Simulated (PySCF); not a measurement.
# NH3 (ammonia): PBE0/6-31G

Aim: the vertical singlet–triplet gap of NH3 (ammonia) at PBE0/6-31G, from 2 runs. 

The results are computed with PySCF 2.14.0.

4 further runs of the same task are left out: 4 set aside as unsound or not needed.

**1. The system as given**

NH3: 4 atoms, total charge 0, spin state singlet. As SMILES, `N`. The coordinates come from a GFN2-xTB relaxation.

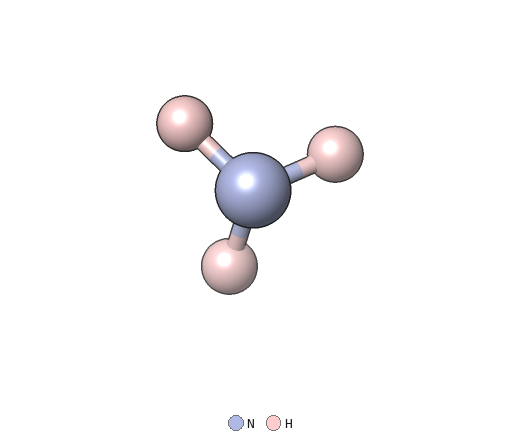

The structure, seen from a chosen angle (nitrogen light blue, hydrogen pink).

**2. A single-point energy at PBE0/6-31G**

Contents of run.py:

```python
from pyscf import gto, dft

mol = gto.M(
    atom='''
N     -0.128804     0.458882     0.204204
H      0.929613    -0.567806     1.423682
H     -1.685560    -0.568089    -0.223649
H      0.884751     0.676994    -1.404237
''',
    max_memory=1860,
    verbose=3,
    charge=0,
    basis='6-31g',
    unit='bohr',
)

calc0 = dft.RKS(mol, xc='pbe0')
calc0.conv_tol = 1e-10
calc0.grids.level = 5
calc0.kernel()
if not calc0.converged:
    calc0 = calc0.newton().run(calc0.mo_coeff, calc0.mo_occ)

e_tot = calc0.e_tot
print('E(%s) = %.9f' % ('PBE0', e_tot))
```

Run with:

```
$ OMP_NUM_THREADS=1 python run.py
```

Output:

```text
converged SCF energy = -56.4583643860878
E(PBE0) = -56.458364386
```

Run time: 1.3 s. Hardware: 1 thread of Arm Neoverse V2, shared host; peak memory 0.16 GiB.

**3. The triplet, same level**

Contents of calc.py:

```python
from pyscf import gto, dft

mol = gto.M(
    atom=[
    ('N', (-0.068160, 0.242830, 0.108060)),
    ('H', (0.491930, -0.300470, 0.753380)),
    ('H', (-0.891960, -0.300620, -0.118350)),
    ('H', (0.468190, 0.358250, -0.743090)),
],
    charge=0,
    verbose=3,
    spin=2,
    basis='6-31g',
    max_memory=1860,
)

mf = dft.UKS(mol, xc='pbe0')
mf.grids.level = 5
mf.conv_tol = 1e-10
mf.kernel()
if not mf.converged:
    mf = mf.newton().run(mf.mo_coeff, mf.mo_occ)

e_final = mf.e_tot
print('Final energy', e_final)
```

Run with:

```
$ OMP_NUM_THREADS=1 python calc.py
```

Output:

```text
WARN: HOMO 0.0543714543679319 >= LUMO -0.326919166965354

WARN: HOMO -0.0416932434971224 >= LUMO -0.226770867474249

WARN: HOMO -0.0344201468719418 >= LUMO -0.201928209235133

WARN: HOMO -0.0336565012580061 >= LUMO -0.202280308399614

WARN: HOMO -0.0339320560321159 >= LUMO -0.202193398029006

WARN: HOMO -0.0338741849578035 >= LUMO -0.202174108881561

WARN: HOMO -0.0338705130302575 >= LUMO -0.202166860480443

WARN: HOMO -0.0338712156047505 >= LUMO -0.202167742909825

WARN: HOMO -0.0338712257921165 >= LUMO -0.202167747103146

converged SCF energy = -56.1988295501128  <S^2> = 2.0006838  2S+1 = 3.0004558
Final energy -56.19882955011281
```

Run time: 2 s. Hardware: 1 thread of Arm Neoverse V2, shared host; peak memory 0.17 GiB.

**4. What came out**

Level: PBE0/6-31G.

| quantity | value |
| --- | --- |
| singlet: total energy | -56.45836 Eh |
| singlet: dipole moment | 2.23 D |
| singlet: HOMO energy | -6.75 eV |
| singlet: LUMO energy | 2.51 eV |
| singlet: HOMO–LUMO gap | 9.26 eV |
| triplet: total energy | -56.19883 Eh |
| triplet: dipole moment | 0.22 D |
| triplet: HOMO energy (highest over α and β) | -0.92 eV |
| triplet: ⟨S²⟩ | 2.001 |
| vertical energy of the triplet above the singlet | 7.062 eV |

At this shape the triplet lies 7.06 eV (681 kJ/mol) above the singlet. Mulliken charges (singlet) run from -0.88 on N1 to +0.29 on H2; they depend strongly on the basis.
